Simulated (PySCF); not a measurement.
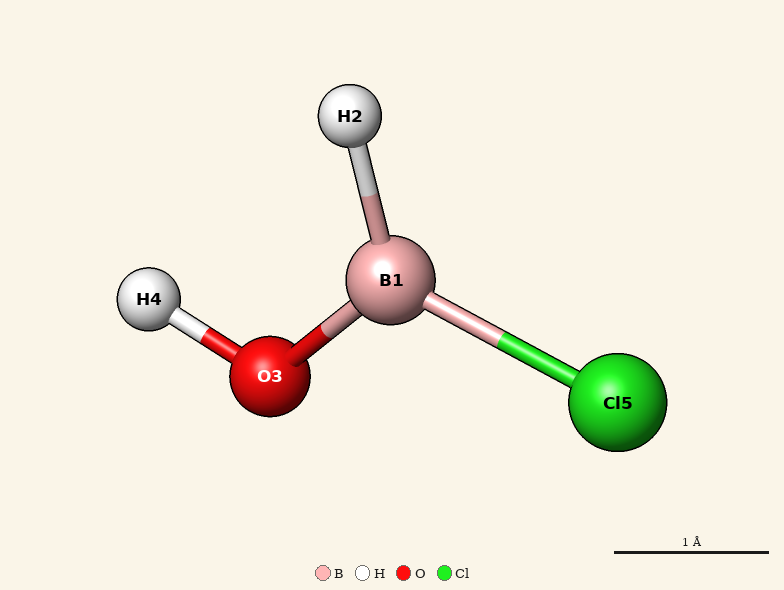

The atoms are numbered. Computed geometry: PBE0-D4/def2-TZVP optimisation. No frequency run is at hand to confirm it as a minimum.

Give the bond lengths.

| bond | length (Å) |
| --- | --- |
| B1–H2 | 1.194 |
| B1–O3 | 1.343 |
| B1–Cl5 | 1.752 |
| O3–H4 | 0.961 |

The PBE0-D4/def2-TZVP run behind this (5 atoms in its input) needed 41 s of wall time on 4 threads of Arm Neoverse V2. The host was shared, so the time is rough.
